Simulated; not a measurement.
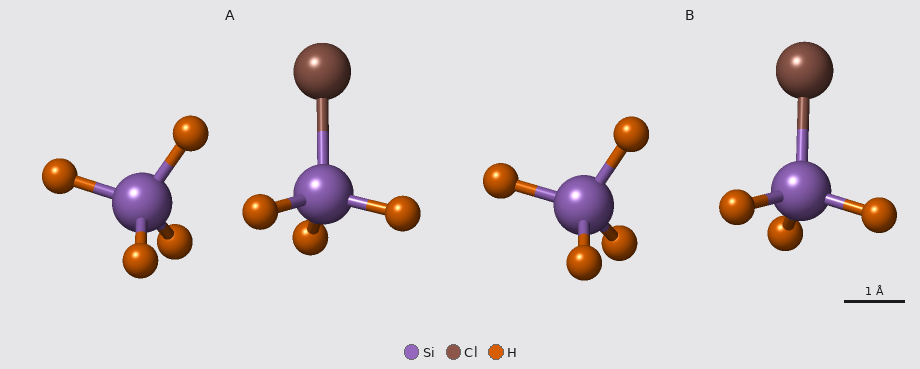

Two geometries of Si₂H₇Cl, drawn at one scale. One is the start of a relaxation, the other its converged end. The picture is a ball-and-stick view, seen at a tilt.

Method: RKS PBE0-D4/6-31G* in the program. (no spin polarisation; force threshold 0.03 eV/Å; at most 50 steps)

**Which geometry has the lower energy?**

Structure B is the relaxed one. The run was meant to prepare an end point of a later path (reaction) calculation, from a guessed geometry; whether the relaxed structure still is that end point isn't judged here. The largest move after the best rigid fit is that of the Cl atom, 0.41 Å. By element the largest moves are Cl 0.41 Å, H 0.37 Å, Si 0.34 Å. Some distances before and after: Si–Si 3.433 → 4.106 Å, Cl–Si 2.107 → 2.064 Å, H–Si 1.470 → 1.488 Å. The energy falls by 3.60 kcal/mol in 4 accepted moves (5 points after the start). The largest force component goes from 0.65 to 0.026 eV/Å. The line search rejected the trial step at point 3 of the run, counted from 0.

Limits of the set-up: the start holds two separate molecules, 2.6 Å apart at their closest, whose relative position is a soft coordinate.

The PBE0-D4/6-31G* relaxation behind this (10 atoms in its input) took 12 s of wall time on one thread of Intel Xeon 6975P-C (Granite Rapids), with a peak memory of 0.16 GiB. The command was `dft run input.yaml --threads 1 --pin off --max-ram 2048MiB --backend cpu --events-out ev --progress --plain --runs-dir out`. The host was shared, and the program was a development build.
